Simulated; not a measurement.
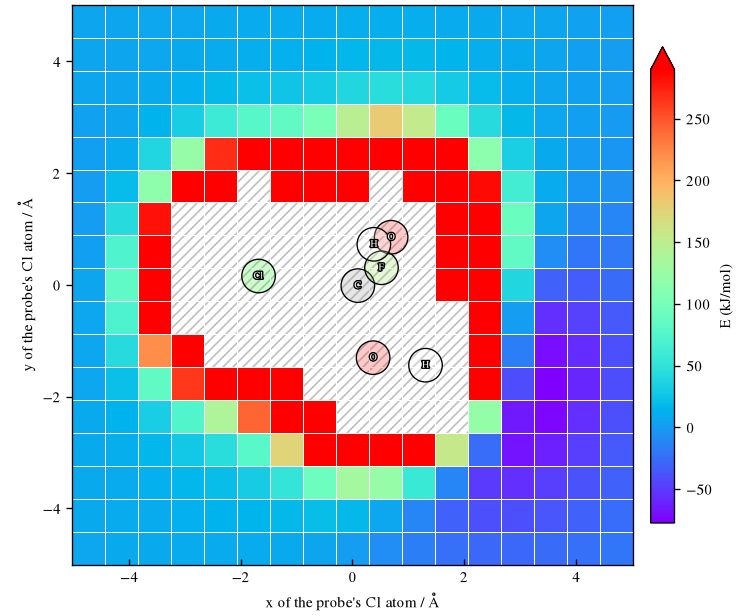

Energy landscape of CH₂ClFO₂ (SMILES OC(O)(F)Cl) with the probe Cl-. The probe is moved over the molecule's main plane. First axis: x of the probe's Cl atom. Second axis: y of the probe's Cl atom. Nothing is relaxed (molecule and probe rigid). The scan uses a 17 × 17 grid. At 52 points there is no value (left out of the scan, as a rule where atoms come close). Points are written as (first, second). All energies are given in kJ/mol relative to molecule and probe far apart, each relaxed in its own basis (no counterpoise correction). Energies and slopes of some neighbouring points disagree (a jump in structure or state, or too coarse a mesh). Level of theory: RHF/def2-SVPD.

In the figure: one coloured cell a grid point, labelled circles for the molecule's atoms, projected on the plane, one colour for all values above the top of the scale, hatched blanks where no value was computed. 

### Describe this landscape.

The lowest grid point is at (3.54 Å, −1.77 Å) [nearest 1 H at 2.27 Å], −77 kJ/mol from molecule and probe far apart, each relaxed in its own basis (no counterpoise correction). The highest grid point, (1.77 Å, 0.59 Å) [nearest 1 O at 1.40 Å], lies 2259 kJ/mol above the lowest.

Grid values (kJ/mol):

```tsv
y of the probe's Cl atom ↓, x of the probe's Cl atom →	−4.72	−3.54	−2.36	−1.18	0.00	1.18	2.36	3.54	4.72
4.13	5	7	10	12	17	17	11	5	1
2.95	3	14	58	84	147	155	42	7	−1
1.77	1	118	1093	1380	1999	1760	285	9	−7
0.59	2	468	–	–	–	–	580	−9	−19
−0.59	6	418	–	–	–	–	436	−55	−35
−1.77	7	84	577	1476	–	–	475	−77	−42
−2.95	8	17	45	176	762	514	−25	−62	−36
−4.13	8	10	13	18	19	−13	−40	−36	−25
```

The table holds every second grid line.

The input of one point:

```yaml
crystal:
  periodic: [false, false, false]
  atoms:
    - { symbol: O, position_ang: [0.692755, 0.852744, -0.855181] }
    - { symbol: C, position_ang: [0.096962, -0.013549, -0.014345] }
    - { symbol: O, position_ang: [0.370438, -1.303352, -0.283559] }
    - { symbol: F, position_ang: [0.520188, 0.305985, 1.198094] }
    - { symbol: Cl, position_ang: [-1.680342, 0.158173, -0.045009] }
    - { symbol: H, position_ang: [0.383593, 0.726019, -1.739813] }
    - { symbol: H, position_ang: [1.308412, -1.437956, -0.252687] }
    - { symbol: Cl, position_ang: [3.54, -1.77, 0.0] }
total_charge: -1
basis:
  gaussian: { orbitals: def2-SVPD }
hamiltonian:
  xc: hf
output:
  forces: true
```

Each point was launched as `dft run input.yaml --threads 1 --pin off --max-ram 2560MiB --backend cpu --events-out ev --progress --plain --runs-dir out`. Time for the 237 points that were run: 26 min on 1 thread of Arm Neoverse V2 (shared host).
